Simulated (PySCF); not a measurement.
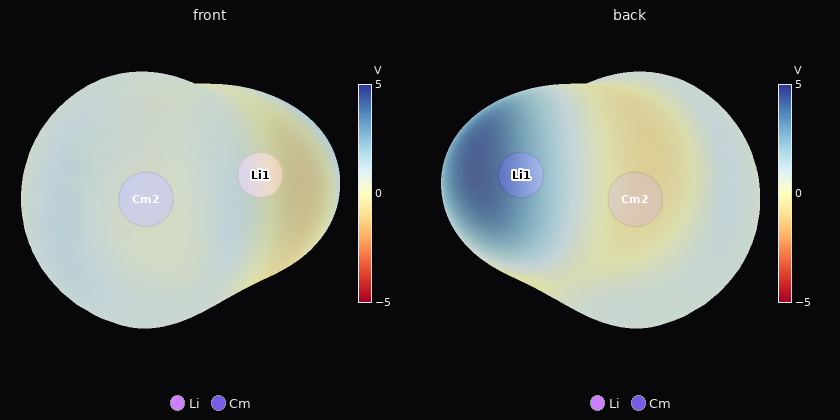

The picture shows: LiCm (multiplicity 10). The electrostatic potential painted on the density surface at 0.002 e/bohr³, seen from the front and from behind; red is negative and blue positive.

All numbers below come from PySCF 2.14.0, PBE0/ANO-RCC-VDZP, spin-free X2C-1e, Gaussian nucleus, at a bond length of 3.190 Å.

**Which sites attract a positive test charge, and which a negative one?**

A positive charge is drawn to the negative regions and a negative charge to the positive ones. The most negative region (about −0.7 V) lies over Cm2, the most positive (about +4.4 V) over Li1.
